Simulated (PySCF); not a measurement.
# Frequency calculation, with input and output: BSiH₆OF

BSiH₆OF, computed with RKS PBE0-D4/def2-SVP, density fitting (PySCF 2.14.0).

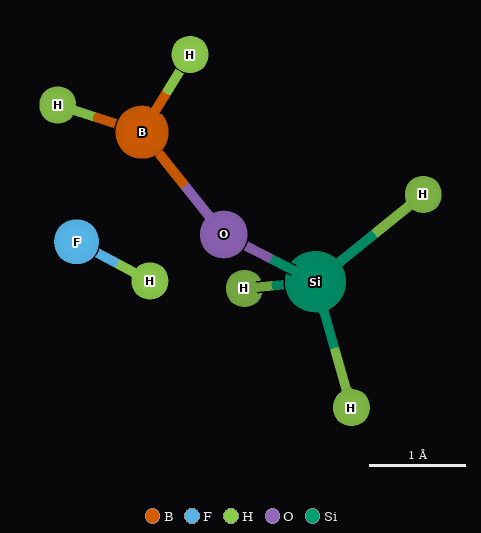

The structure (ball-and-stick view, seen at a tilt).

Input file
```python
import json, numpy as np
from pyscf import gto, scf, dft, mp, cc
EV, BOHR = 27.211386245988, 0.529177210903
mol = gto.M(atom="""
B -1.363500 0.139300 -0.168800
F -1.713800 -1.502100 0.341900
H -1.970900 0.815900 0.577300
H -1.603700 0.155800 -1.319900
H -0.694800 -1.236600 0.454800
O 0.002600 -0.133700 0.199600
Si 1.529500 0.363700 0.003600
H 2.237200 -0.660200 0.771700
H 1.895600 0.347900 -1.414400
H 1.681900 1.710000 0.554400
""", basis="def2-svp", charge=0, spin=0, max_memory=8670, verbose=0)
def mean_field(mol, dm=None):
    mf = dft.RKS(mol, xc="pbe0").density_fit()
    mf.conv_tol = 1e-9; mf.grids.level = 4
    mf.kernel(dm0=dm)
    if not mf.converged: mf = mf.newton().run(mf.mo_coeff, mf.mo_occ)
    assert mf.converged
    return mf
def d4(mol):
    from pyscf.dispersion.dftd4 import DFTD4Dispersion
    real = gto.M(atom=[(mol.atom_pure_symbol(i), mol.atom_coord(i)) for i in range(10)], unit='B', charge=mol.charge, spin=None, basis='def2-svp', verbose=0)
    r = DFTD4Dispersion(real, xc="pbe0", atm=True).get_dispersion(grad=True); return r["energy"], r["gradient"]
def energy_and_gradient(mol, dm=None):
    mf = mean_field(mol, dm); e, g = d4(mol)
    return mf, (mf.e_tot + e) * EV, (mf.nuc_grad_method().kernel()[:10] + g) * EV / BOHR
out = {}
from pyscf.hessian import thermo
mf = mean_field(mol); n = mol.natm; h = mf.Hessian().kernel(); x0 = mol.atom_coords()
for i in range(n):
    for a in range(3):
        g = []
        for s in (1, -1):
            x = x0.copy(); x[i, a] += s * 0.005; g.append(d4(mol.set_geom_(x, unit='B', inplace=False))[1])
        h[i, :, a, :] += (g[0] - g[1]) / 0.01
for i in range(n): h[i, i] -= h[i].sum(0)  # translational sum rule: the analytic Hessian lacks the grid's response
w = thermo.harmonic_analysis(mol, h, imaginary_freq=False)['freq_wavenumber']; r = w[w > 0] * 1.239842e-4; T = [298.15, 498.15, 698.15, 898.15]
print("Vibrations: " + " ".join(f"{a:.2f}" for a in w) + f" cm⁻¹, zero-point energy {r.sum() / 2:.6f} eV")
A = [r.sum() / 2 + 8.617333e-5 * t * np.log(1 - np.exp(-r / 8.617333e-5 / t)).sum() for t in T]
out.update(energy=(mf.e_tot + d4(mol)[0]) * EV, converged=True, hessian=(h.transpose(0, 2, 1, 3).reshape(3 * n, -1) * EV / BOHR**2).round(5).tolist(), temperatures=T, free_energy=A)
out['s2'] = mf.spin_square()[0]; out['nelec'] = mol.nelec
print(f"Total energy {out['energy']:.6f} eV, <S^2> {out['s2']:.4f}")
json.dump(out, open("out.json", "w"), default=float)
```

Run as:
```bash
OMP_NUM_THREADS=4 python run.py
```

Log
```
Vibrations: -476.12 -277.40 -221.06 -118.76 475.51 615.25 665.24 695.95 752.29 836.02 896.73 923.19 939.21 981.55 1003.49 1158.44 1239.76 1383.83 2153.99 2384.25 2393.76 2402.59 2781.16 2896.12 cm⁻¹, zero-point energy 1.709638 eV
Total energy -13400.564586 eV, <S^2> 0.0000
```

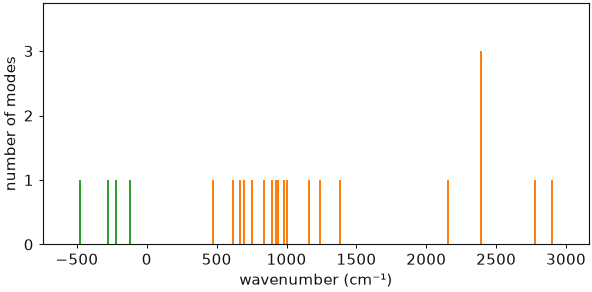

Harmonic vibrational wavenumbers from the force constants; neighbouring modes closer than 15 cm⁻¹ are counted in one stick, and imaginary ones are drawn at negative wavenumbers. 24 modes from 476i to 2896 cm⁻¹, 4 imaginary beyond 8i (476i, 277i, 221i, 119i cm⁻¹): not a minimum.

Summary

```json
{"quantity": "outcome", "value": "converged"}
{"quantity": "total energy", "value": "−13400.5646 eV"}
{"quantity": "hardware", "value": "4 threads of Arm Neoverse V2, 23 GiB of memory available, shared host"}
{"quantity": "wall time", "value": "86 s (CPU time 5.1 min)"}
{"quantity": "peak memory", "value": "1.2 GiB"}
```
